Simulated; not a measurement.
# Phonon-limited resistivity of TiSiB in the AlB2 type

Wanted: the electron–phonon coupling λ, α²F(ω) and the phonon-limited resistivity of TiSiB in the AlB2 type, on meshes from cheap to dear.

Calculated with an electronic-structure code; DFT PBE, scalar-relativistic, plane waves, PAW; PAW set soft_1.

The structure was built from a prototype and need not be the compound's stable phase.

## 1. Starting point

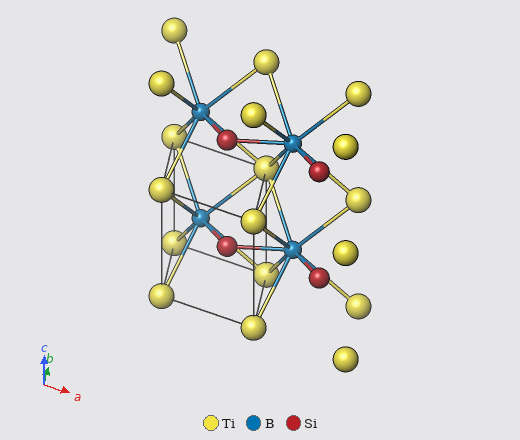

The starting structure, seen from a free direction (titanium yellow, boron blue, silicon red). 2×1×2 cells are drawn. Bonds to atoms that aren't drawn are left out. Some periodic images of atoms are drawn too.

Structure file:

```cif
data_structure
_symmetry_space_group_name_H-M 'P-6m2'
_symmetry_Int_Tables_number 187
_cell_length_a 3.6619
_cell_length_b 3.6619
_cell_length_c 3.8450
_cell_angle_alpha 90.000
_cell_angle_beta 90.000
_cell_angle_gamma 120.000
_cell_volume 44.65
loop_
_atom_site_label
_atom_site_type_symbol
_atom_site_symmetry_multiplicity
_atom_site_Wyckoff_symbol
_atom_site_fract_x
_atom_site_fract_y
_atom_site_fract_z
_atom_site_occupancy
Ti1 Ti 1 a 0.00000 0.00000 0.00000 1
B1 B 1 d 0.33333 0.66667 0.50000 1
Si1 Si 1 f 0.66667 0.33333 0.50000 1
```

## 2. Rough relaxation

The start is far from rest, so a relaxation with loose thresholds does the first part.

Input file input.yaml:

```yaml
crystal:
  lattice:
    - [3.66193, 0.0, 0.0]
    - [-1.83097, 3.17132, 0.0]
    - [0.0, 0.0, 3.84503]
  atoms:
    - { symbol: Ti, position: [0.0, 0.0, 0.0] }
    - { symbol: B, position: [0.33333333, 0.66666667, 0.5] }
    - { symbol: Si, position: [0.66666667, 0.33333333, 0.5] }
kpoints:
  mp_grid: { grid: [6, 6, 6] }
hamiltonian:
  xc: pbe
  pseudopotentials: { kind: paw, paw: { folder: soft_1 } }
scf:
  occupations: { method: gaussian, width: 0.1 }
output:
  forces: true
  stress: true
  eigenvalues: true
relax:
  adjacent_minimum: "off"
  f_tol: 0.05
  max_steps: 80
  cell: { stress_tol: 0.5 }
```

On the command line:

```
$ dft run input.yaml --threads 4 --pin off --max-ram 12288MiB --backend cpu --events-out ev --progress --plain --runs-dir out
```

Numbers of over 12 decimals in the logs are rounded to 6 here.

The program printed:

```text
The last accepted step is kept in <dir> (removed where the run ends without a failure and the disk answers)
Engine: dft, aarch64-unknown-linux-gnu
Pseudopotentials: kind: paw
Pseudopotential: Ti, paw, valence charge 12, recommended cutoff 420 eV (normal), soft_1/Ti.paw
Pseudopotential: B, paw, valence charge 3, recommended cutoff 420 eV (normal), soft_1/B.paw
Pseudopotential: Si, paw, valence charge 4, recommended cutoff 420 eV (normal), soft_1/Si.paw
Functional definition: PBE
  parameter kappa = 0.804
  parameter beta = 0.066725
  exchange = pbe_x(kappa = kappa, mu = beta*pi^2/3)
  correlation = pbe_c(beta = beta)
Crystal: 3 atoms, lattice volume = 44.653 Å³
Basis set: ecut = 420 eV, 877 PW (Γ), exchange–correlation on 50×50×54 points (8 copies of the dense FFT grid, shifted against one another)
Bands: 14, of which v1, the nominal top of the filled ones, is band 10 counted from 1 (9 counted from 0)
Symmetry: 12 space group operations
Space group: P-6m2 (ITA 187), of the structure as read, at distance tolerance 3.5e-5 Å
k-points: 28 of 216 (time reversal used)
Non-local potential: Ti, projectors of the file, l = 0: 3, l = 1: 2, l = 2: 3, l = 3: 1
Non-local potential: B, projectors of the file, l = 0: 2, l = 1: 2, l = 2: 1
Non-local potential: Si, projectors of the file, l = 0: 2, l = 1: 2, l = 2: 1
PAW form: soft (Blöchl's): semilocal exchange-correlation on the pseudo side does not see the compensation charge
PAW one-centre angular grid: Ti, 590 points (default); XC on 64 Gauss nodes
PAW one-centre angular grid: B, 110 points (default); XC on 64 Gauss nodes
PAW one-centre angular grid: Si, 110 points (default); XC on 64 Gauss nodes
Initial density: superposition of atomic densities (chi_scale 0.1, normalization cell, long waves kept (reshape's long-wave potential 0.00 eV rms))
Initial wavefunctions: pseudopotential atomic-orbital guess
Functional: x = pbe(κ = 0.804, μ = 0.219515), c = pbe(β = 0.066725)
SCF iter   1: F=—  HF=-3291.996958 eV  |F-HF|=—  |Δ(HF+E_count)|=         —  Δρ=5.19e-2  dr2=2.03e0  ethr=3.10e-3  ⟨swp⟩=5.4  Hψ=2106  notcnv=0
preconditioner: auto → none  [metal: Δε(μ)=0.063 eV  Ē_g=6.561 eV  σ=0.100 eV  W_gap=0.34  n_scr=8 (ndim 8)  ℏωp=18.4 eV  f_vac=0.000  D(μ)=2.87/eV (n_scr^D=22)  sad-step TF]
SCF iter   2: F=—  HF=-3291.806077 eV  |F-HF|=—  |Δ(HF+E_count)|=   1.91e-1  Δρ=3.55e-2  dr2=9.90e-1  ethr=3.10e-3  ⟨swp⟩=1.6  Hψ=638  notcnv=0  defer=1
SCF iter   3: F=—  HF=-3291.646296 eV  |F-HF|=—  |Δ(HF+E_count)|=   1.60e-1  Δρ=6.47e-3  dr2=2.27e-2  ethr=3.10e-3  ⟨swp⟩=2.3  Hψ=634  notcnv=0
SCF iter   4: F=—  HF=-3291.641065 eV  |F-HF|=—  |Δ(HF+E_count)|=   5.23e-3  Δρ=1.18e-3  dr2=3.80e-4  ethr=1.20e-4  ⟨swp⟩=2.4  Hψ=822  notcnv=0  defer=4
SCF iter   5: F=—  HF=-3291.641140 eV  |F-HF|=—  |Δ(HF+E_count)|=   7.56e-5  Δρ=2.59e-4  dr2=2.38e-5  ethr=2.00e-6  ⟨swp⟩=2.4  Hψ=531  notcnv=0  defer=4
SCF iter   6: F=—  HF=-3291.641144 eV  |F-HF|=—  |Δ(HF+E_count)|=   3.28e-6  Δρ=7.30e-5  dr2=1.63e-6  ethr=1.25e-7  ⟨swp⟩=2.1  Hψ=538  notcnv=0  defer=4
SCF iter   7: F=-3291.641143 eV  HF=-3291.641143 eV  |F-HF|=2.32e-8  |Δ(HF+E_count)|=   1.89e-7  Δρ=1.55e-5  dr2=7.71e-8  ethr=5.26e-10  ⟨swp⟩=3.8  Hψ=1543  notcnv=0
SCF 1 converged in 7 iterations: F = -3291.641143 eV  dr2 = 7.71e-8
  greatest PAW one-centre occupation: 0.999 electrons in one spin orbital (limit 2), on the Ti atom at site 0 (counted from 0), in its partial waves of l = 0
relax step   1: F+E_penalty+E_count = -3291.64114332 eV  Δ(F+E_penalty+E_count) = +0.000e0 eV  max|allowed force component| = 4.318e-17 eV/Å  Δτ_max = 0.0000 Å  P = -24.849 GPa  Ω = 44.653 Å³  (7 SCF iters, dr2 threshold 1.00e-7 eV, accepted)
Crystal: 3 atoms, lattice volume = 39.617 Å³
Basis set: ecut = 420 eV, 763 PW (Γ), exchange–correlation on 50×50×54 points (8 copies of the dense FFT grid, shifted against one another)
Initial density: handed on by an earlier stage of this run
Initial wavefunctions: those handed on with the density
iter 1 solved again at ethr=6.36e-4 eV; its pass at ethr=3.10e-3 eV (dr2=1.21e-1 eV) is discarded
SCF iter   1: F=—  HF=-3292.324652 eV  |F-HF|=—  |Δ(HF+E_count)|=         —  Δρ=1.32e-2  dr2=1.22e-1  ethr=6.36e-4  ⟨swp⟩=1.0  Hψ=2591  notcnv=0
preconditioner: auto → none  [metal: Δε(μ)=0.009 eV  Ē_g=6.892 eV  σ=0.100 eV  W_gap=0.05  n_scr=8 (ndim 8)  ℏωp=19.6 eV  f_vac=0.000  D(μ)=3.55/eV (n_scr^D=52)]
SCF iter   2: F=—  HF=-3292.303331 eV  |F-HF|=—  |Δ(HF+E_count)|=   2.13e-2  Δρ=3.74e-3  dr2=7.52e-3  ethr=6.36e-4  ⟨swp⟩=2.4  Hψ=580  notcnv=0
SCF iter   3: F=—  HF=-3292.301909 eV  |F-HF|=—  |Δ(HF+E_count)|=   1.42e-3  Δρ=8.04e-4  dr2=1.43e-4  ethr=3.96e-5  ⟨swp⟩=1.9  Hψ=435  notcnv=0
SCF iter   4: F=—  HF=-3292.301931 eV  |F-HF|=—  |Δ(HF+E_count)|=   2.24e-5  Δρ=2.64e-4  dr2=1.50e-5  ethr=7.55e-7  ⟨swp⟩=2.1  Hψ=523  notcnv=0
iter 5 did not close the SCF: its close was put off for the readings that it lacked (scf_convergence_deferred on its scf_iter line)
SCF iter   5: F=-3292.301932 eV  HF=-3292.301932 eV  |F-HF|=3.67e-8  |Δ(HF+E_count)|=   8.11e-7  Δρ=2.84e-5  dr2=1.70e-7  ethr=7.89e-8  ⟨swp⟩=2.2  Hψ=530  notcnv=0
SCF iter   6: F=-3292.301932 eV  HF=-3292.301932 eV  |F-HF|=9.56e-10  |Δ(HF+E_count)|=   1.63e-8  Δρ=4.08e-6  dr2=4.20e-9  ethr=8.93e-10  ⟨swp⟩=2.0  Hψ=1388  notcnv=0
SCF 2 converged in 6 iterations: F = -3292.301932 eV  dr2 = 4.20e-9
relax step   2: F+E_penalty+E_count = -3292.30193231 eV  Δ(F+E_penalty+E_count) = -6.608e-1 eV  max|allowed force component| = 1.049e-16 eV/Å  Δτ_max = 0.0000 Å  P = -16.116 GPa  Ω = 39.617 Å³  energy of the carried Pulay correction = +1.701e-3 eV  (6 SCF iters, dr2 threshold 3.00e-7 eV, accepted)
Crystal: 3 atoms, lattice volume = 35.648 Å³
Basis set: ecut = 420 eV, 695 PW (Γ), exchange–correlation on 50×50×54 points (8 copies of the dense FFT grid, shifted against one another)
iter 1 solved again at ethr=3.79e-4 eV; its pass at ethr=3.10e-3 eV (dr2=7.20e-2 eV) is discarded
SCF iter   1: F=—  HF=-3292.590598 eV  |F-HF|=—  |Δ(HF+E_count)|=         —  Δρ=1.08e-2  dr2=7.26e-2  ethr=3.79e-4  ⟨swp⟩=1.0  Hψ=2607  notcnv=0
preconditioner: auto → none  [metal: Δε(μ)=0.062 eV  Ē_g=7.460 eV  σ=0.100 eV  W_gap=0.33  n_scr=8 (ndim 8)  ℏωp=20.6 eV  f_vac=0.000  D(μ)=1.96/eV (n_scr^D=20)]
SCF iter   2: F=—  HF=-3292.575740 eV  |F-HF|=—  |Δ(HF+E_count)|=   1.49e-2  Δρ=2.97e-3  dr2=4.35e-3  ethr=3.79e-4  ⟨swp⟩=2.3  Hψ=560  notcnv=0
SCF iter   3: F=—  HF=-3292.574835 eV  |F-HF|=—  |Δ(HF+E_count)|=   9.05e-4  Δρ=6.23e-4  dr2=5.82e-5  ethr=2.29e-5  ⟨swp⟩=2.5  Hψ=516  notcnv=0
SCF iter   4: F=—  HF=-3292.574866 eV  |F-HF|=—  |Δ(HF+E_count)|=   3.09e-5  Δρ=1.66e-4  dr2=4.78e-6  ethr=3.06e-7  ⟨swp⟩=2.4  Hψ=538  notcnv=0
iter 5 did not close the SCF: its close was put off for the readings that it lacked (scf_convergence_deferred on its scf_iter line)
SCF iter   5: F=-3292.574867 eV  HF=-3292.574867 eV  |F-HF|=1.33e-8  |Δ(HF+E_count)|=   8.46e-7  Δρ=1.28e-5  dr2=4.12e-8  ethr=2.52e-8  ⟨swp⟩=2.6  Hψ=554  notcnv=0
SCF iter   6: F=-3292.574867 eV  HF=-3292.574867 eV  |F-HF|=1.56e-10  |Δ(HF+E_count)|=  9.60e-10  Δρ=1.90e-6  dr2=5.25e-10  ethr=2.17e-10  ⟨swp⟩=2.1  Hψ=1215  notcnv=0
the search or the solves at the SCF's close seem to have found levels that the self-consistency loop had missed (the run counts 1). By its estimate they hold under 1e-12 electrons; where the run keeps them, the occupations were computed again with them
SCF 3 converged in 6 iterations: F = -3292.574867 eV  dr2 = 5.25e-10
relax step   3: F+E_penalty+E_count = -3292.57486713 eV  Δ(F+E_penalty+E_count) = -2.729e-1 eV  max|allowed force component| = 9.869e-17 eV/Å  Δτ_max = 0.0000 Å  P = -3.468 GPa  Ω = 35.648 Å³  energy of the carried Pulay correction = +3.198e-3 eV  (6 SCF iters, dr2 threshold 3.00e-7 eV, accepted)
[...]
relax step   4: F+E_penalty+E_count = -3292.59090049 eV  Δ(F+E_penalty+E_count) = -1.603e-2 eV  max|allowed force component| = 1.156e-16 eV/Å  Δτ_max = 0.0000 Å  P = +1.364 GPa  Ω = 34.220 Å³  energy of the carried Pulay correction = +3.789e-3 eV  (6 SCF iters, dr2 threshold 3.00e-7 eV, accepted)
[...]
relax step   5: F+E_penalty+E_count = -3292.59690964 eV  Δ(F+E_penalty+E_count) = -6.009e-3 eV  max|allowed force component| = 4.934e-17 eV/Å  Δτ_max = 0.0000 Å  P = -0.112 GPa  Ω = 34.673 Å³  energy of the carried Pulay correction = +3.597e-3 eV  (6 SCF iters, dr2 threshold 3.00e-7 eV, accepted)
Basis set: ecut = 420 eV, 671 PW (Γ), exchange–correlation on 48×48×48 points (8 copies of the dense FFT grid, shifted against one another)
Initial wavefunctions: pseudopotential atomic-orbital guess (no wavefunctions were taken with the density)
iter 1 solved again at ethr=1.28e-7 eV; its pass at ethr=3.10e-3 eV (dr2=2.43e-5 eV) is discarded
SCF iter   1: F=—  HF=-3292.594134 eV  |F-HF|=—  |Δ(HF+E_count)|=         —  Δρ=2.66e-4  dr2=2.72e-6  ethr=1.28e-7  ⟨swp⟩=3.0  Hψ=3292  notcnv=0
preconditioner: auto → none  [insulator: Δε(μ)=0.144 eV  Ē_g=7.552 eV  σ=0.100 eV  W_gap=0.63  n_scr=8 (ndim 8)  ℏωp=20.9 eV  f_vac=0.000  D(μ)=1.05/eV (n_scr^D=8)  ε∞_Penn≈8.7]
SCF iter   2: F=—  HF=-3292.594126 eV  |F-HF|=—  |Δ(HF+E_count)|=   8.30e-6  Δρ=1.37e-4  dr2=8.32e-7  ethr=1.43e-8  ⟨swp⟩=2.6  Hψ=665  notcnv=0
SCF iter   3: F=—  HF=-3292.594130 eV  |F-HF|=—  |Δ(HF+E_count)|=   4.07e-6  Δρ=6.98e-6  dr2=1.59e-8  ethr=4.38e-9  ⟨swp⟩=2.0  Hψ=628  notcnv=0
iter 4 did not close the SCF: its close was put off for the readings that it lacked (scf_convergence_deferred on its scf_iter line)
SCF iter   4: F=-3292.594130 eV  HF=-3292.594130 eV  |F-HF|=3.66e-10  |Δ(HF+E_count)|=   2.12e-9  Δρ=2.04e-6  dr2=6.89e-10  ethr=8.37e-11  ⟨swp⟩=2.4  Hψ=584  notcnv=0
iter 5 did not close the SCF: its close was put off for the readings that it lacked (scf_convergence_deferred on its scf_iter line)
SCF iter   5: F=-3292.594130 eV  HF=-3292.594130 eV  |F-HF|=4.59e-11  |Δ(HF+E_count)|=  6.23e-10  Δρ=3.97e-7  dr2=5.53e-11  ethr=3.63e-12  ⟨swp⟩=2.6  Hψ=647  notcnv=0
SCF iter   6: F=-3292.594130 eV  HF=-3292.594130 eV  |F-HF|=1.36e-12  |Δ(HF+E_count)|=  1.73e-11  Δρ=6.66e-8  dr2=5.12e-13  ethr=1.00e-12  ⟨swp⟩=1.6  Hψ=1089  notcnv=0
SCF 6 converged in 6 iterations: F = -3292.594130 eV  dr2 = 5.12e-13
relax step   6: F+E_penalty+E_count = -3292.59412974 eV  Δ(F+E_penalty+E_count) = +2.780e-3 eV  max|allowed force component| = 6.785e-17 eV/Å  Δτ_max = 0.0000 Å  P = -0.135 GPa  Ω = 34.673 Å³  stress off target by 4.45e-1 GPa  SCF on the basis re-selected at this cell (its energy is not comparable with the rows above)  (6 SCF iters)
basis re-selected at this cell: Δ(F+E_penalty+E_count) = +2.780e-3 eV, ΔP = -0.023 GPa vs the last step (what re-selecting the basis moved, of the pressure what is left beyond the Pulay correction that the steps carried, after the strain that the cell walked since its last selection, with what the two solves' SCF thresholds leave and, on support functions, any second-order correction that the steps lacked; it is no measure of the basis error at this ecutwfc). The dense FFT grid was sized anew with the basis: this SCF ran on 24×24×24 points, the steps before it on 25×25×27, so part of this shift can come from that change (see relax.cell in the input reference). [rest of the remark cut]
SCF converged after 6 iterations
Free energy (F): -3292.594130 eV
Harris-Foulkes:  -3292.594130 eV  (|F-HF|=1.36e-12)
Internal energy: -3292.588865 eV  (E = F + TS)
E sigma→0 (E₀):  -3292.591497 eV
Entropy (-TS):   -0.005265 eV (-1.755 meV/atom)
Fermi energy:    14.070126 eV
--- Per-component energies (eV) ---
  E_band       = -111.889748
  E_kinetic    = 375.868784
  E_local      = -976.836074  (includes V_loc(G=0)·N_el)
  E_nonlocal   = 92.293414
  E_hartree    = 405.023818
  E_xc         = -207.833597
  E_vxc        = -235.174924  (∫ρ·V_xc dr)
  E_paw        = -1632.344460  (= ΣΔE_a)
  E_vpaw       = -178.088538  (= ΣTr[D̂ρ^β])
  E_aug_tail   = -0.000037  (compensation charges beyond the density's cutoff)
  E_ewald      = -1348.760714
  E_smearing   = -0.005265  (= −TS)
  E_closure    = 0.000000  (closes the sum)
  Σ components = -3292.594130   (vs F -3292.594130, Δ=0.00e0)
--- Forces (eV/Å), atoms counted from 1 ---
  atom   1  Ti     0.00000000     0.00000000     0.00000000
  atom   2  B      0.00000000    -0.00000000     0.00000000
  atom   3  Si    -0.00000000     0.00000000     0.00000000
  max |Σ_I F_I| component: 4.63e-17 eV/Å
--- Stress (GPa, compression-positive) ---
        0.020755       0.000000       0.000000
        0.000000       0.020755       0.000000
        0.000000       0.000000      -0.445372
  P = ⅓ Tr σ = -0.1346 GPa (-1.346 kbar)
--- Band table (eV; the first three rows and the last of 28) ---
  k-point 0: bands = [... 6 lower, 10.2553, 11.5052, 11.5377, 14.7802, 14.7802, 15.5127, 15.5127, 15.9651]
  k-point 1: bands = [... 6 lower, 10.4984, 10.4984, 13.2751, 13.6806, 13.6806, 15.7067, 15.7067, 16.2591]
  k-point 2: bands = [... 6 lower, 11.1306, 11.1306, 12.7887, 12.7887, 14.5332, 14.5332, 14.6696, 17.0519]
  k-point 27: bands = [... 6 lower, 7.7250, 9.7582, 10.1397, 15.5702, 15.9758, 16.2496, 16.3938, 16.6642]
--- Relaxed structure (5 steps of the walk, 5 accepted, 1 SCFs on fresh bases) ---
  F+E_penalty+E_count = -3292.59412974 eV   max|allowed force component| = 6.785e-17 eV/Å   (the final SCF, on the basis selected at the relaxed cell)
  cell:  # Å, volume = 34.6727 Å³
    - [3.444096, 2.7150318206620567e-6, 0.0]
    - [-1.722050, 2.982674, 0.0]
    - [0.0, 0.0, 3.375254]
  atoms:
    - { symbol: Ti, position: [0, 0, 0.0] }
    - { symbol: B, position: [0.333333, 0.666667, 0.5] }
    - { symbol: Si, position: [0.666667, 0.333333, 0.5] }
```

Elapsed: 4.1 s, on 4 threads of Arm Neoverse V1, shared host; peak memory 0.34 GiB; 14 s of CPU time.

Relaxation path:

```csv
step,energy less that of the first step (eV),largest force component (eV/Å),pressure (GPa),volume (Å³)
1,0.0000,0.0000,-24.85,44.65
2,-0.6608,0.0000,-16.12,39.62
3,-0.9337,0.0000,-3.47,35.65
4,-0.9498,0.0000,1.36,34.22
5,-0.9558,0.0000,-0.11,34.67
6*,-0.9530,0.0000,-0.13,34.67
```

Relaxation steps marked * repeat the geometry before them on a plane-wave basis chosen anew for their cell, so energy and pressure can jump there.

Forces are held to the 12 operations that the run works with; a distortion that breaks them can't arise in this run.

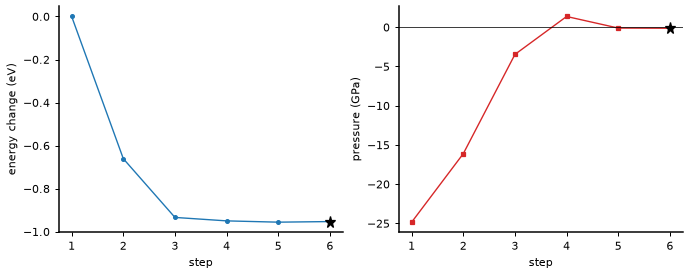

Energy and pressure along the relaxation. Stars mark steps on a basis chosen anew.

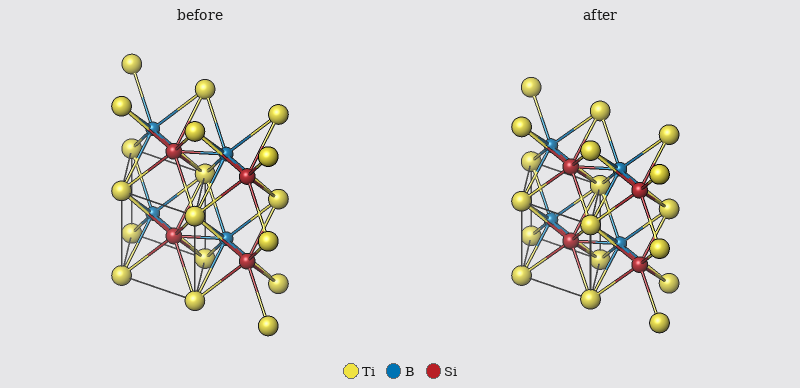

Before and after, at one scale.

```csv
cell as run,before,after,change
a (Å),3.662,3.444,-5.9 %
b (Å),3.662,3.444,-5.9 %
c (Å),3.845,3.375,-12.2 %
volume (Å³/atom),14.88,11.56,-22.4 %
```

Final coordinates:

```
Ti B Si
1.0
     3.44410    0.00000    0.00000
    -1.72205    2.98267    0.00000
     0.00000    0.00000    3.37525
Ti B Si
1 1 1
Direct
  0.00000 0.00000 0.00000
  0.33333 0.66667 0.50000
  0.66667 0.33333 0.50000
```

This step gave:

```
pressure          : -0.1346 GPa
volume per atom   : 11.56 Å³/atom
metallic on mesh  : yes
gap on the k-mesh : 0 eV
```

The largest force is now zero by symmetry and the largest stress component 0.45 GPa.

## 3. Relaxation

The structure is brought to rest under this functional.

input.yaml, the sections that differ from step 2:

```yaml
crystal:
  lattice:
    - [3.4440962783, 2.715e-06, 0.0]
    - [-1.7220504904, 2.9826735125, 0.0]
    - [0.0, 0.0, 3.3752536102]
  atoms:
    - { symbol: Ti, position: [0.0, 0.0, 0.0] }
    - { symbol: B, position: [0.3333333333, 0.6666666667, 0.5] }
    - { symbol: Si, position: [0.6666666667, 0.3333333333, 0.5] }
kpoints:
  mp_grid: { grid: [12, 12, 10] }
relax:
  adjacent_minimum: "off"
  f_tol: 0.005
  max_steps: 80
  cell: { stress_tol: 0.05 }
# hamiltonian, scf, output: as in step 2
```

The program printed:

```text
[the first part of the log is left out]
  E_vxc        = -235.168597  (∫ρ·V_xc dr)
  E_paw        = -1632.353888  (= ΣΔE_a)
  E_vpaw       = -178.100158  (= ΣTr[D̂ρ^β])
  E_aug_tail   = -0.000037  (compensation charges beyond the density's cutoff)
  E_ewald      = -1348.351406
  E_smearing   = -0.008872  (= −TS)
  E_closure    = 0.000000  (closes the sum)
  Σ components = -3292.582961   (vs F -3292.582961, Δ=0.00e0)
[...]
--- Stress (GPa, compression-positive) ---
       -0.020536       0.000000      -0.000000
        0.000000      -0.020536      -0.000000
       -0.000000      -0.000000      -0.008750
  P = ⅓ Tr σ = -0.0166 GPa (-0.166 kbar)
--- Band table (eV; the first three rows and the last of 114) ---
[...]
--- Relaxed structure (3 steps of the walk, 3 accepted, 1 SCFs on fresh bases) ---
[...]
cell:  # Å, volume = 34.7077 Å³
    - [3.441232, 2.712737154245343e-6, 0.0]
    - [-1.720619, 2.980193, 0.0]
    - [0.0, 0.0, 3.384285]
  atoms:
    - { symbol: Ti, position: [0, 0, 0.0] }
    - { symbol: B, position: [0.333333, 0.666667, 0.500000] }
    - { symbol: Si, position: [0.666667, 0.333333, 0.500000] }
```

The job ended after 6.8 s (4 threads; peak memory 0.41 GiB).

Step by step:

```csv
step,energy less that of the first step (eV),largest force component (eV/Å),pressure (GPa),volume (Å³)
1,0.0000,0.0000,0.00,34.67
2,-0.0001,0.0000,-0.09,34.72
3,-0.0002,0.0000,-0.02,34.71
4,-0.0002,0.0000,-0.02,34.71
```

The log counts 1 steps on a newly chosen plane-wave basis, not all of them marked here; energy and pressure can jump at such steps.

```csv
"conventional cell, symmetrised",before,after,change
a (Å),3.444,3.441,-0.1 %
b (Å),3.444,3.441,-0.1 %
c (Å),3.375,3.384,+0.3 %
volume (Å³/atom),11.56,11.57,+0.1 %
```

The relaxed structure:

```xyz
3
Lattice="3.4412 0.0000 0.0000 -1.7206 2.9802 0.0000 0.0000 0.0000 3.3843" Properties=species:S:1:pos:R:3 pbc="T T T"
Ti    0.0000    0.0000    0.0000
B     0.0000    1.9868    1.6921
Si    1.7206    0.9934    1.6921
```

Numbers from this step:

```
pressure        : -0.01661 GPa
volume per atom : 11.57 Å³/atom
```

The largest force is now zero by symmetry and the largest stress component 0.021 GPa.

(Part 1 of 3 ends here.)

[Logs are printed without paths, hosts, clocks, repeated set-up lines and the standing remarks that a program may print on its own settings, such as how far it seeks lower states.]

[Hosts, paths, dates, database ids (printed as entryN), source tags and the programs' standing remarks are cut or masked in the printed files.]
